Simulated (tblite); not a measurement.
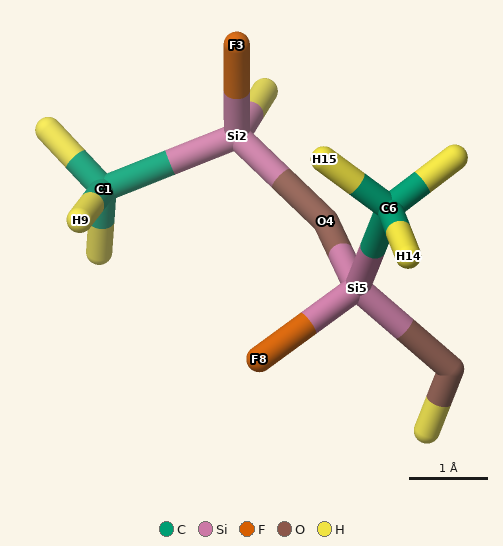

*The input geometry (stick view, seen at a tilt; atoms are numbered from 1 in the order of the input).*

Bond lengths as drawn: C–H 1.08 to 1.10 Å, C–Si 1.84 to 1.86 Å, F–Si 1.61 Å, H–O 0.97 Å, H–Si 1.47 Å and O–Si 1.65 to 1.66 Å.

# C₂H₈F₂O₂Si₂: geometry relaxation

The run: geometry relaxation of C₂H₈F₂O₂Si₂, SMILES C[Si@@H](F)O[Si@](C)(O)F. Method and program: GFN2-xTB geometry optimisation, gas phase (tblite 0.8.0).

## Output
```
step      E/eV     max force
  0    -807.98693    2.026
  1    -808.07466    0.527
  2    -808.09108    0.377
  3    -808.10443    0.459
  4    -808.12025    0.412
  5    -808.13205    0.288
  6    -808.14181    0.247
  7    -808.14839    0.226
  8    -808.15348    0.189
  9    -808.15704    0.132
 10    -808.15968    0.111
 11    -808.16207    0.125
 12    -808.16427    0.136
 13    -808.16590    0.103
 14    -808.16702    0.070
 15    -808.16803    0.073
 16    -808.16920    0.087
 17    -808.17023    0.080
 18    -808.17094    0.053
 19    -808.17159    0.059
 20    -808.17246    0.091
 21    -808.17361    0.109
 22    -808.17459    0.085
 23    -808.17514    0.050
 24    -808.17547    0.044
 25    -808.17586    0.052
 26    -808.17637    0.055
 27    -808.17690    0.055
 28    -808.17734    0.051
 29    -808.17777    0.055
 30    -808.17829    0.074
 31    -808.17903    0.080
 32    -808.17971    0.080
 33    -808.18028    0.063
 34    -808.18073    0.066
 35    -808.18144    0.082
 36    -808.18207    0.058
 37    -808.18249    0.047
 38    -808.18278    0.053
 39    -808.18317    0.067
 40    -808.18363    0.070
 41    -808.18415    0.045
 42    -808.18450    0.054
 43    -808.18472    0.046
 44    -808.18483    0.026
 45    -808.18483    0.026
 46    -808.18488    0.022
 47    -808.18500    0.024
 48    -808.18506    0.030
 49    -808.18515    0.024
 50    -808.18519    0.016
 51    -808.18524    0.018
 52    -808.18530    0.024
 53    -808.18538    0.031
 54    -808.18546    0.024
 55    -808.18551    0.016
 56    -808.18555    0.014
 57    -808.18558    0.014
 58    -808.18561    0.017
 59    -808.18563    0.014
 60    -808.18566    0.012
 61    -808.18567    0.011
 62    -808.18569    0.011
 63    -808.18571    0.011
 64    -808.18574    0.015
 65    -808.18578    0.017
 66    -808.18581    0.016
 67    -808.18584    0.014
 68    -808.18587    0.015
 69    -808.18592    0.021
 70    -808.18598    0.021
 71    -808.18601    0.013
 72    -808.18604    0.011
 73    -808.18605    0.014
 74    -808.18608    0.014
 75    -808.18610    0.014
 76    -808.18612    0.010
 77    -808.18613    0.009
 78    -808.18615    0.008
 79    -808.18616    0.009
 80    -808.18617    0.007
 81    -808.18617    0.006
 82    -808.18618    0.007
 83    -808.18619    0.009
 84    -808.18620    0.009
 85    -808.18621    0.008
 86    -808.18622    0.006
 87    -808.18622    0.006
 88    -808.18623    0.007
 89    -808.18624    0.008
 90    -808.18625    0.005
 91    -808.18625    0.003
```

## Trajectory as extended XYZ (Å, eV, eV/Å), 7 of the 12 frames kept, from step=0 to step=91
```
16
Properties=species:S:1:pos:R:3:forces:R:3 step=0 energy=-807.98693
C     2.6574   -0.1491    0.1530    0.1130   0.3140   0.7310
Si    1.2469   -0.4803   -1.0129   -0.5060   0.4860  -0.6600
F     0.7866   -2.0053   -0.7837   -0.1520  -0.0140  -0.0330
O    -0.0647    0.4963   -0.7824    0.1340  -0.5550   0.6590
Si   -1.2261    0.7149    0.3830    0.0650   1.4210  -1.4420
C    -2.2516   -0.7785    0.7281   -0.4260  -0.5980   0.2560
O    -2.1336    2.0387   -0.0545    1.1270  -0.5800   0.5800
F    -0.4607    1.1419    1.7291    0.2800   0.1080   0.2030
H     2.3498   -0.2889    1.1970    0.1400   0.0920  -0.2210
H     3.4871   -0.8187   -0.0341    0.0920   0.0000  -0.0180
H     3.0078    0.8791    0.0455    0.0370  -0.2100   0.1000
H     1.7084   -0.3406   -2.4030   -0.4690  -0.0090   0.2600
H    -2.7894   -1.1101   -0.1520   -0.0130  -0.0630  -0.0220
H    -2.9846   -0.5734    1.5056    0.0130  -0.0130  -0.0600
H    -1.6303   -1.6023    1.0787   -0.0610   0.0450  -0.1030
H    -1.7107    2.8852    0.1544   -0.3760  -0.4230  -0.2290
16
Properties=species:S:1:pos:R:3:forces:R:3 step=16 energy=-808.16920
C     2.6813   -0.1406    0.1841    0.0060   0.0100   0.0130
Si    1.2675   -0.4746   -1.0176   -0.0490   0.0020  -0.0570
F     0.7851   -2.0030   -0.8260    0.0240  -0.0110   0.0230
O    -0.0297    0.4464   -0.7092    0.0050  -0.0360   0.0440
Si   -1.1950    0.7207    0.3841    0.0570   0.0640  -0.0150
C    -2.2671   -0.7803    0.7252    0.0080   0.0170  -0.0120
O    -2.0786    1.9958   -0.0530   -0.0020  -0.0140   0.0410
F    -0.3750    1.1503    1.7139   -0.0120   0.0180   0.0440
H     2.3536   -0.2758    1.2115   -0.0340  -0.0070   0.0480
H     3.5239   -0.8028    0.0179    0.0130  -0.0520  -0.0400
H     3.0445    0.8773    0.0943    0.0100   0.0560  -0.0120
H     1.4852   -0.3017   -2.4382    0.0210   0.0220  -0.0270
H    -2.7964   -1.0986   -0.1647   -0.0310  -0.0030  -0.0480
H    -3.0016   -0.5776    1.4953   -0.0350   0.0160   0.0350
H    -1.6523   -1.6106    1.0547    0.0170  -0.0500   0.0130
H    -1.7532    2.8841    0.0792    0.0040  -0.0320  -0.0500
16
Properties=species:S:1:pos:R:3:forces:R:3 step=33 energy=-808.18028
C     2.6948   -0.1347    0.1764   -0.0110  -0.0150  -0.0180
Si    1.2737   -0.4592   -1.0189   -0.0250  -0.0040  -0.0230
F     0.8349   -2.0042   -0.8592   -0.0070   0.0010   0.0200
O    -0.0251    0.4314   -0.6451    0.0020   0.0190  -0.0060
Si   -1.1879    0.7182    0.4474    0.0030  -0.0250  -0.0100
C    -2.2844   -0.7762    0.7395   -0.0280  -0.0240   0.0060
O    -2.0921    1.9737    0.0004    0.0060  -0.0450   0.0080
F    -0.3742    1.1536    1.7780   -0.0210  -0.0100  -0.0050
H     2.3515   -0.2742    1.1999    0.0590   0.0180   0.0120
H     3.5230   -0.8140    0.0004    0.0100  -0.0100   0.0240
H     3.0754    0.8785    0.0899   -0.0170  -0.0060   0.0130
H     1.4645   -0.2571   -2.4401    0.0010   0.0420  -0.0130
H    -2.8091   -1.0465   -0.1699   -0.0290   0.0010  -0.0320
H    -3.0272   -0.5912    1.5064   -0.0220   0.0420   0.0330
H    -1.6997   -1.6380    1.0432    0.0530  -0.0080   0.0090
H    -1.7254    2.8488   -0.0969    0.0260   0.0230  -0.0170
16
Properties=species:S:1:pos:R:3:forces:R:3 step=49 energy=-808.18515
C     2.7115   -0.1366    0.1733    0.0080   0.0000  -0.0010
Si    1.2745   -0.4427   -1.0103    0.0210   0.0060   0.0100
F     0.8343   -1.9895   -0.8801    0.0050   0.0070   0.0000
O    -0.0249    0.4370   -0.6179    0.0020   0.0020  -0.0140
Si   -1.1992    0.7045    0.4665    0.0010  -0.0060   0.0000
C    -2.3105   -0.7803    0.7509   -0.0070  -0.0050   0.0050
O    -2.0857    1.9705    0.0153    0.0010   0.0050  -0.0140
F    -0.3980    1.1145    1.8110   -0.0060   0.0010   0.0120
H     2.3957   -0.2658    1.2070    0.0010  -0.0010  -0.0170
H     3.5331   -0.8222   -0.0128   -0.0060   0.0000   0.0010
H     3.0981    0.8738    0.0764   -0.0020  -0.0080   0.0040
H     1.4650   -0.1871   -2.4243   -0.0050   0.0010  -0.0010
H    -2.8502   -1.0363   -0.1549   -0.0080  -0.0060   0.0100
H    -3.0397   -0.5867    1.5301   -0.0050   0.0070   0.0020
H    -1.7268   -1.6478    1.0438    0.0000   0.0000  -0.0050
H    -1.6848    2.8037   -0.2226   -0.0010  -0.0040   0.0060
16
Properties=species:S:1:pos:R:3:forces:R:3 step=57 energy=-808.18558
C     2.7158   -0.1358    0.1717   -0.0010  -0.0020   0.0020
Si    1.2789   -0.4379   -1.0124    0.0120  -0.0020   0.0030
F     0.8411   -1.9848   -0.8774    0.0030  -0.0030  -0.0040
O    -0.0221    0.4387   -0.6189    0.0020  -0.0020  -0.0010
Si   -1.2004    0.7015    0.4620   -0.0070  -0.0020   0.0000
C    -2.3137   -0.7809    0.7530   -0.0080  -0.0050  -0.0010
O    -2.0836    1.9671    0.0029   -0.0110   0.0080  -0.0010
F    -0.4079    1.1106    1.8123    0.0000   0.0050   0.0020
H     2.3935   -0.2686    1.2028    0.0120   0.0000  -0.0030
H     3.5342   -0.8252   -0.0143   -0.0030   0.0100   0.0040
H     3.1057    0.8738    0.0812    0.0000  -0.0130  -0.0020
H     1.4627   -0.1839   -2.4271    0.0040   0.0030  -0.0070
H    -2.8595   -1.0406   -0.1478   -0.0070   0.0030  -0.0030
H    -3.0388   -0.5811    1.5347    0.0020   0.0010   0.0040
H    -1.7309   -1.6491    1.0456    0.0000   0.0050   0.0040
H    -1.6828    2.8053   -0.2167    0.0010  -0.0060   0.0030
16
Properties=species:S:1:pos:R:3:forces:R:3 step=74 energy=-808.18608
C     2.7266   -0.1382    0.1713    0.0060   0.0000   0.0030
Si    1.2873   -0.4375   -1.0111    0.0090   0.0020   0.0070
F     0.8611   -1.9891   -0.8962    0.0000  -0.0050   0.0030
O    -0.0221    0.4234   -0.6119   -0.0010   0.0010   0.0030
Si   -1.2092    0.6984    0.4562   -0.0070  -0.0100   0.0050
C    -2.3273   -0.7794    0.7576   -0.0010   0.0000   0.0030
O    -2.0890    1.9620   -0.0158    0.0040   0.0010  -0.0040
F    -0.4251    1.1215    1.8075    0.0000   0.0000  -0.0010
H     2.4124   -0.2716    1.2047   -0.0010   0.0000  -0.0070
H     3.5440   -0.8273   -0.0199   -0.0040   0.0000   0.0010
H     3.1187    0.8704    0.0792   -0.0070  -0.0030   0.0000
H     1.4752   -0.1681   -2.4224    0.0000   0.0060  -0.0120
H    -2.8872   -1.0382   -0.1352    0.0080   0.0110   0.0050
H    -3.0407   -0.5744    1.5491    0.0040  -0.0010  -0.0030
H    -1.7450   -1.6499    1.0454   -0.0040   0.0060  -0.0040
H    -1.6874    2.8069   -0.2067   -0.0040  -0.0080  -0.0010
16
Properties=species:S:1:pos:R:3:forces:R:3 step=91 energy=-808.18625
C     2.7319   -0.1394    0.1706    0.0000   0.0000   0.0000
Si    1.2928   -0.4373   -1.0121   -0.0010   0.0000   0.0000
F     0.8741   -1.9916   -0.9047    0.0000  -0.0010  -0.0010
O    -0.0190    0.4148   -0.6032   -0.0010   0.0010  -0.0020
Si   -1.2096    0.6954    0.4590    0.0000   0.0010  -0.0010
C    -2.3330   -0.7774    0.7615    0.0010   0.0010   0.0010
O    -2.0903    1.9538   -0.0250   -0.0010   0.0000   0.0000
F    -0.4299    1.1299    1.8091   -0.0010  -0.0030   0.0010
H     2.4166   -0.2752    1.2031    0.0010   0.0000   0.0000
H     3.5499   -0.8275   -0.0213    0.0010   0.0000  -0.0010
H     3.1221    0.8698    0.0805    0.0010   0.0010   0.0010
H     1.4753   -0.1571   -2.4227    0.0010   0.0000   0.0010
H    -2.8992   -1.0253   -0.1301   -0.0010   0.0020   0.0020
H    -3.0405   -0.5713    1.5578   -0.0010  -0.0030   0.0010
H    -1.7562   -1.6538    1.0404    0.0010   0.0010   0.0000
H    -1.6924    2.8012   -0.2113    0.0010   0.0000  -0.0030
```

This output came from the following input.

## Input
```
{"job": {"xc": "GFN2-xTB", "basis": "xTB", "kind": "relax"}, "charge": 0, "multiplicity": 1}
C      2.657400    -0.149100     0.153000
Si     1.246900    -0.480300    -1.012900
F      0.786600    -2.005300    -0.783700
O     -0.064700     0.496300    -0.782400
Si    -1.226100     0.714900     0.383000
C     -2.251600    -0.778500     0.728100
O     -2.133600     2.038700    -0.054500
F     -0.460700     1.141900     1.729100
H      2.349800    -0.288900     1.197000
H      3.487100    -0.818700    -0.034100
H      3.007800     0.879100     0.045500
H      1.708400    -0.340600    -2.403000
H     -2.789400    -1.110100    -0.152000
H     -2.984600    -0.573400     1.505600
H     -1.630300    -1.602300     1.078700
H     -1.710700     2.885200     0.154400
```

The first line tells a small driver script what to run in tblite; the rest is the geometry in Å.

Launched with:
```bash
OMP_NUM_THREADS=1 python <driver script> task.json out
```

## Key numbers

```tsv
quantity	value
outcome	converged
total energy	−808.1862 eV
hardware	1 CPU thread, shared host
peak memory	0.21 GiB
```

Time and hardware: the GFN2-xTB geometry optimisation behind this (16 atoms in its input) took 0.5 s on one thread of Arm Neoverse V2. The machine was shared with other jobs.
